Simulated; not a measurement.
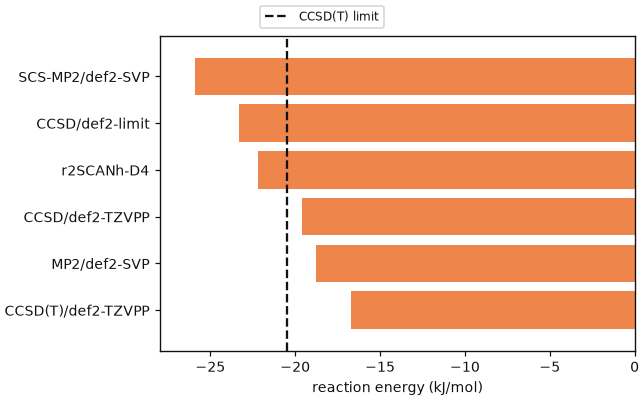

Electronic reaction energy of C₂H₅CdCl (C[CH2][Cd][Cl]) + H₂O (O) → CdHOCl ([OH][Cd][Cl]) + C₂H₆ (CC) (SMILES in brackets) at several levels (functionals in def2-TZVPP unless a basis is named), isolated molecules at PBE0-D4 triple-zeta geometries, minima by their frequencies, no zero-point or thermal terms. The line is frozen-core CCSD(T) at the basis limit (MP2 extrapolated from triple and quadruple zeta, plus CCSD(T) less MP2 in a smaller set). The distance of SCS-MP2/def2-SVP, CCSD/def2-TZVPP, MP2/def2-SVP and CCSD(T)/def2-TZVPP to the limit includes basis error. Core potentials past Kr.

**What range do the values span, the line included?**

From −25.9 kJ/mol (SCS-MP2/def2-SVP) to −16.7 kJ/mol (CCSD(T)/def2-TZVPP).

**Give the values.**

```
             level  kJ/mol  less CCSD(T) limit
  SCS-MP2/def2-SVP   −25.9                −5.4
   CCSD/def2-limit   −23.3                −2.9
        r2SCANh-D4   −22.2                −1.7
   CCSD/def2-TZVPP   −19.6                 0.9
      MP2/def2-SVP   −18.8                 1.7
CCSD(T)/def2-TZVPP   −16.7                 3.8
     CCSD(T) limit   −20.5                 0.0
```

Note: outer-core shells are correlated without core-valence functions, which makes the correlated values less sure; one conformer of each flexible molecule.
